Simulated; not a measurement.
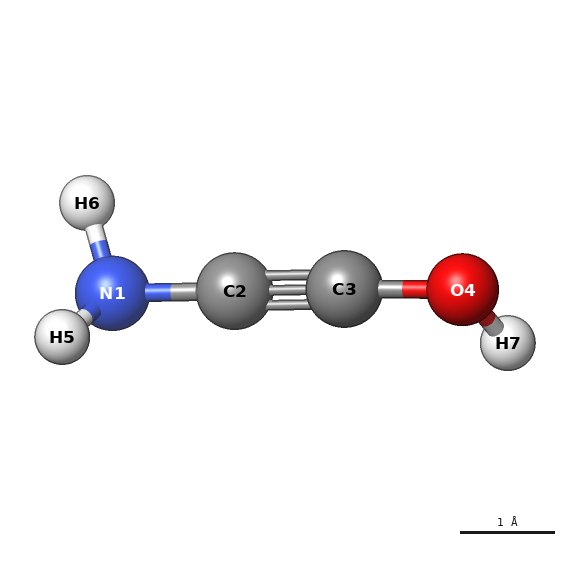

The picture comes from a calculation with the program.

Orthographic view with a scale bar. Geometry: atoms displaced at random (about 0.05 Å) from a stationary point of GFN2-xTB.

Give an XYZ file in the frame of the picture: x to the right, y up, z towards the viewer, origin at the mean of the atomic positions.

```xyz
7
C2H3NO
N   -1.57  -0.01  -0.45
C   -0.26   0.01  -0.07
C    0.92   0.04   0.34
O    2.19   0.03   0.70
H   -2.11  -0.48   0.27
H   -1.84   0.96  -0.74
H    2.67  -0.55  -0.05
```

The CCSD(T)/def2-TZVPP run behind this (7 atoms in its input) took 70 s of wall time on 4 threads (processor not recorded). The program was a development build.
